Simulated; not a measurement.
**Single-point calculation of YbAg**

System: YbAg (R-3m, 2 atoms in the cell).
Method: DFT PBEsol, scalar-relativistic, plane waves, PAW, no spin polarisation.

The structure was built on a prototype by a generator; it need not be a known phase. Figures and captions count atoms from 1; the log counts them from 0 in places.

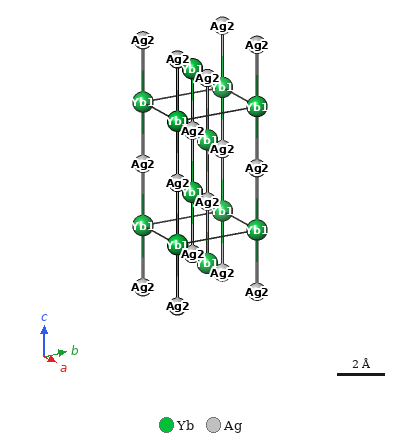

The structure (ball-and-stick view of the cell 3 times as large as that of the calculation, set on its symmetry axes, seen slightly off an axis; bonded neighbours outside the cell are drawn too; atoms are numbered from 1 in the order of the input).

### Input
```yaml
crystal:
  lattice:
    - [3.3980918866, -0.1475487267, -0.1475487267]
    - [-0.1475487267, 3.3980918866, -0.1475487267]
    - [-0.1475487267, -0.1475487267, 3.3980918866]
  atoms:
    - { symbol: Yb, position: [0.0, 0.0, 0.0] }
    - { symbol: Ag, position: [0.5, 0.5, 0.5] }
basis:
  ecutwfc: 420
kpoints:
  mp_grid: { grid: [12, 12, 12] }
hamiltonian:
  xc: pbesol
scf:
  occupations: { method: gaussian, width: 0.15 }
output:
  forces: true
  stress: true
  eigenvalues: true
  write_density: true
  write_potential: true
  elf: true
  volumetric_format: npy
```

Machine: 2 threads of Arm Neoverse V1, 24 GiB of memory available, shared host.

Launched with:
```bash
dft run input.yaml --threads 2 --pin off --max-ram 5120MiB --backend cpu --events-out ev --progress --plain --runs-dir out
```

### What the program printed
```
Engine: dft, aarch64-unknown-linux-gnu
Pseudopotentials: kind: paw
Pseudopotential: Yb, paw, valence charge 24, recommended cutoff 420 eV (normal), Yb.paw
Pseudopotential: Ag, paw, valence charge 19, recommended cutoff 420 eV (normal), Ag.paw
Functional definition: PBEsol
  exchange = pbesol_x
  correlation = pbesol_c
Crystal: 2 atoms, lattice volume = 39.010 Å³
Basis set: ecut = 420 eV, 767 PW (Γ), exchange–correlation on 48×48×48 points (8 copies of the dense FFT grid, shifted against one another)
Bands: 26, of which v1, the nominal top of the filled ones, is band 22 counted from 1 (21 counted from 0)
Symmetry: 12 space group operations
Space group: R-3m (ITA 166), of the structure as read, at distance tolerance 3.4e-5 Å
k-points: 189 of 1728
Non-local potential: Yb, projectors of the file, l = 0: 3, l = 1: 2, l = 2: 2, l = 3: 3
Non-local potential: Ag, projectors of the file, l = 0: 3, l = 1: 2, l = 2: 2, l = 3: 1
PAW form: soft (Blöchl's): semilocal exchange-correlation on the pseudo side does not see the compensation charge
PAW frozen core: Yb, regenerated for the run's functional, and the local potential with it (the file was generated under x = pbe(κ = 0.804, μ = 0.2195149727645171), c = pbe(β = 0.06672455060314922))
PAW frozen core: Ag, regenerated for the run's functional, and the local potential with it (the file was generated under x = pbe(κ = 0.804, μ = 0.2195149727645171), c = pbe(β = 0.06672455060314922))
PAW one-centre angular grid: Yb, 590 points (default); XC on 64 Gauss nodes
PAW one-centre angular grid: Ag, 590 points (default); XC on 64 Gauss nodes
Initial density: superposition of atomic densities (neutral atoms: chi_scale 0, normalization atom), corrected by the library's trained network
Initial wavefunctions: pseudopotential atomic-orbital guess
Functional: x = pbesol(κ = 0.804, μ = 0.12345679012345678), c = pbesol(β = 0.046)
SCF iter   1: F=—  HF=-21198.977068 eV  |F-HF|=—  |Δ(HF+E_count)|=         —  Δρ=1.02e-2  dr2=4.24e-2  ethr=1.77e-3  ⟨swp⟩=5.4  Hψ=23234  notcnv=0
preconditioner: auto → Kerker (q_TF=auto, 2.773 Å⁻¹)  [metal: Δε(μ)=0.020 eV  Ē_g=9.717 eV  σ=0.150 eV  W_gap=0.08  n_scr=18 (ndim 8)  ℏωp=34.2 eV  f_vac=0.000  D(μ)=1.88/eV (n_scr^D=18)]
SCF iter   2: F=—  HF=-21198.970800 eV  |F-HF|=—  |Δ(HF+E_count)|=   6.27e-3  Δρ=3.89e-3  dr2=7.18e-3  ethr=9.87e-5  ⟨swp⟩=1.7  Hψ=7814  notcnv=0
SCF iter   3: F=—  HF=-21198.969514 eV  |F-HF|=—  |Δ(HF+E_count)|=   1.29e-3  Δρ=8.12e-4  dr2=4.17e-4  ethr=1.67e-5  ⟨swp⟩=1.8  Hψ=6725  notcnv=0  defer=3
SCF iter   4: F=—  HF=-21198.969473 eV  |F-HF|=—  |Δ(HF+E_count)|=   4.11e-5  Δρ=3.30e-4  dr2=2.43e-5  ethr=9.70e-7  ⟨swp⟩=2.0  Hψ=7602  notcnv=0  defer=3
SCF iter   5: F=—  HF=-21198.969479 eV  |F-HF|=—  |Δ(HF+E_count)|=   6.46e-6  Δρ=1.69e-4  dr2=8.67e-6  ethr=5.65e-8  ⟨swp⟩=2.3  Hψ=8899  notcnv=0  defer=3
SCF iter   6: F=—  HF=-21198.969477 eV  |F-HF|=—  |Δ(HF+E_count)|=   2.06e-6  Δρ=5.66e-5  dr2=1.10e-6  ethr=2.02e-8  ⟨swp⟩=2.0  Hψ=8224  notcnv=0  defer=3
SCF iter   7: F=—  HF=-21198.969477 eV  |F-HF|=—  |Δ(HF+E_count)|=   1.84e-7  Δρ=3.01e-5  dr2=3.15e-7  ethr=2.55e-9  ⟨swp⟩=2.0  Hψ=8691  notcnv=0  defer=3
SCF iter   8: F=-21198.969477 eV  HF=-21198.969477 eV  |F-HF|=7.18e-8  |Δ(HF+E_count)|=   1.61e-7  Δρ=1.40e-5  dr2=8.53e-8  ethr=2.33e-10  ⟨swp⟩=12.3  Hψ=45608  notcnv=0
SCF 1 converged in 8 iterations: F = -21198.969477 eV  dr2 = 8.53e-8
  greatest PAW one-centre occupation: 1.001 electrons in one spin orbital (limit 2), on the Ag atom at site 1 (counted from 0), in its partial waves of l = 0
```

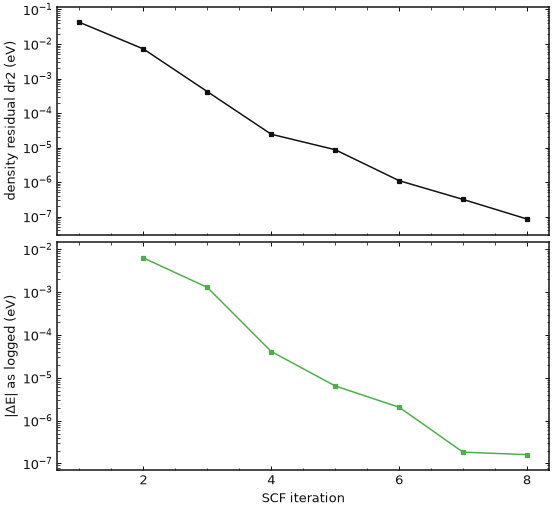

Convergence of the self-consistent field: density residual dr2 and size of the energy change against the SCF iteration. The residual falls at every step.

```
SCF converged after 8 iterations
Free energy (F): -21198.969477 eV
Harris-Foulkes:  -21198.969477 eV  (|F-HF|=7.18e-8)
Internal energy: -21198.945526 eV  (E = F + TS)
E sigma→0 (E₀):  -21198.957501 eV
Entropy (-TS):   -0.023951 eV (-11.975 meV/atom)
Fermi energy:    18.092542 eV
--- Per-component energies (eV) ---
  E_band       = -61.092454
  E_kinetic    = 894.664390
  E_local      = -7405.221933  (includes V_loc(G=0)·N_el)
  E_nonlocal   = 625.621115
  E_hartree    = 3278.584967
  E_xc         = -351.580194
  E_vxc        = -444.879211  (∫ρ·V_xc dr)
  E_paw        = -11065.543040  (= ΣΔE_a)
  E_vpaw       = -288.455212  (= ΣTr[D̂ρ^β])
  E_aug_tail   = 0.000295  (compensation charges beyond the density's cutoff)
  E_ewald      = -7176.923058
  E_core_change = 1.451933  (= ΣΔE_core)
  E_smearing   = -0.023951  (= −TS)
  E_closure    = 0.000000  (closes the sum)
  Σ components = -21198.969477   (vs F -21198.969477, Δ=0.00e0)
--- Forces (eV/Å), atoms counted from 1 ---
  atom   1  Yb    -0.00000000    -0.00000000     0.00000000
  atom   2  Ag     0.00000000     0.00000000    -0.00000000
  max |Σ_I F_I| component: 7.89e-30 eV/Å
--- Stress (GPa, compression-positive) ---
       14.919920       6.618157       6.618157
        6.618157      14.919920       6.618157
        6.618157       6.618157      14.919920
  P = ⅓ Tr σ = 14.9199 GPa (149.199 kbar)
--- Band table (eV; the first three rows and the last of 189) ---
  k-point 0: bands = ["-74.8474", "-38.4400", "-38.2710", "-38.2710", "-33.2768", "-5.5967", "-5.4294", "-5.4294", "10.7541", "11.7817", "11.7817", "12.5063", "13.0250", "13.0250", "17.6089", "17.6089", "17.6637", "17.6823", "17.6980", "17.6980", "17.7452", "19.9839", "19.9839", "24.9214", "24.9214", "24.9869"]
  k-point 1: bands = ["-74.8473", "-38.4403", "-38.2716", "-38.2710", "-33.2752", "-5.6092", "-5.4505", "-5.4272", "10.8925", "11.8039", "11.8378", "12.5206", "13.0067", "13.0235", "17.6104", "17.6149", "17.6675", "17.6815", "17.6973", "17.7016", "17.7472", "19.9304", "19.9483", "23.9111", "24.0342", "24.8928"]
  k-point 2: bands = ["-74.8473", "-38.4411", "-38.2731", "-38.2708", "-33.2710", "-5.6608", "-5.4894", "-5.4211", "11.2912", "11.8657", "11.9953", "12.5618", "12.9577", "13.0203", "17.6076", "17.6313", "17.6739", "17.6779", "17.7081", "17.7130", "17.7540", "19.7080", "19.7801", "22.9282", "23.1506", "24.5617"]
  k-point 188: bands = ["-74.8461", "-38.4481", "-38.2814", "-38.2814", "-33.2200", "-5.9010", "-5.8162", "-5.8162", "12.4336", "12.4336", "12.5657", "13.4660", "13.4660", "16.6033", "16.6033", "17.4322", "17.4890", "17.6516", "17.6863", "17.6863", "17.7366", "17.7366", "17.7771", "21.4962", "25.4023", "25.4023"]
```

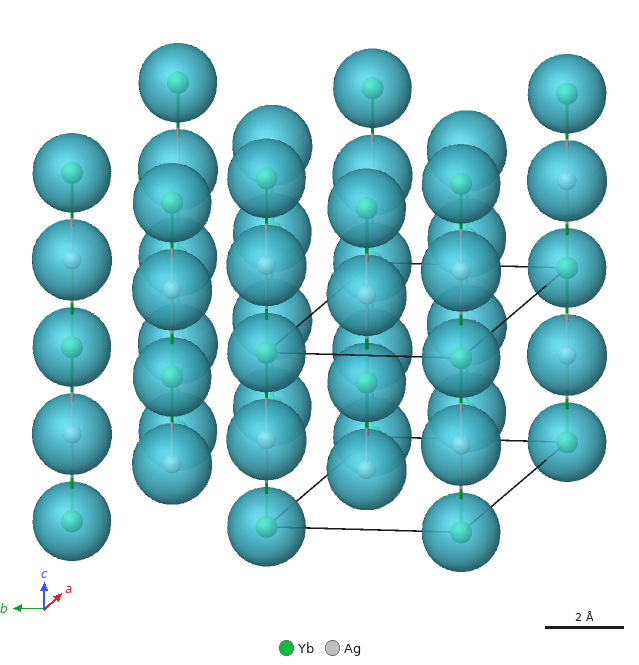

Isosurface of the valence electron density at 0.6 e/Å³ (cyan), seen at an oblique angle. Sticks mark near contacts. The outline is the cell set on symmetry axes. At this value the density breaks into separate islands; it holds about 85 % of the electrons treated as valence (semicore included). It is pinched off along the Yb–Ag (2.69 Å) contacts. On the grid the lowest density along these lines, outside the cores, is 0.3 e/Å³ (Yb–Ag, 2.69 Å). The fields are those of the smooth PAW valence density.

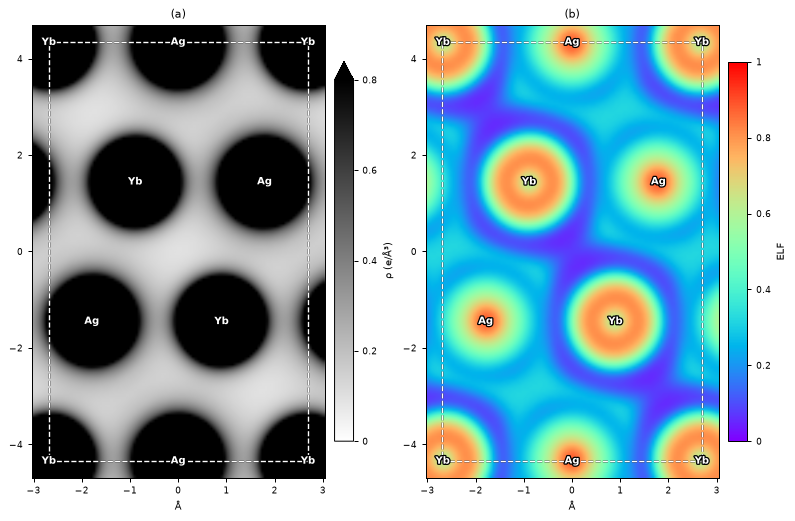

(a) valence charge density (pseudo); (b) ELF on the (110) plane of the conventional cell. Atoms in the plane: Yb and Ag. Yb–Ag (2.69 Å): ρ at the midpoint is about 0.3 e/Å³; the ELF is about 0.15 at the midpoint (no localised pair between them). Away from the nuclei the density in this plane falls to 0.1 e/Å³ at its lowest. The strong features right at Yb and Ag lie inside the PAW spheres (semicore, d or f shells) and say nothing about bonding.

### Summary

```json
{"quantity": "outcome", "value": "converged"}
{"quantity": "space group (tolerance 0.01 Å)", "value": "R-3m (166)"}
{"quantity": "electrons treated", "value": "43"}
{"quantity": "free energy", "value": "−21198.9695 eV"}
{"quantity": "Fermi energy", "value": "18.093 eV"}
{"quantity": "gap on the k-point mesh", "value": "none (metallic)"}
{"quantity": "pressure", "value": "14.92 GPa"}
{"quantity": "largest force (length of the vector)", "value": "under 0.001 eV/Å"}
{"quantity": "wall time", "value": "7.2 s (CPU time 14 s)"}
{"quantity": "peak memory", "value": "0.44 GiB"}
```

### Remarks

The cell is under a pressure of 14.9 GPa at this level, so it is not at its equilibrium volume.
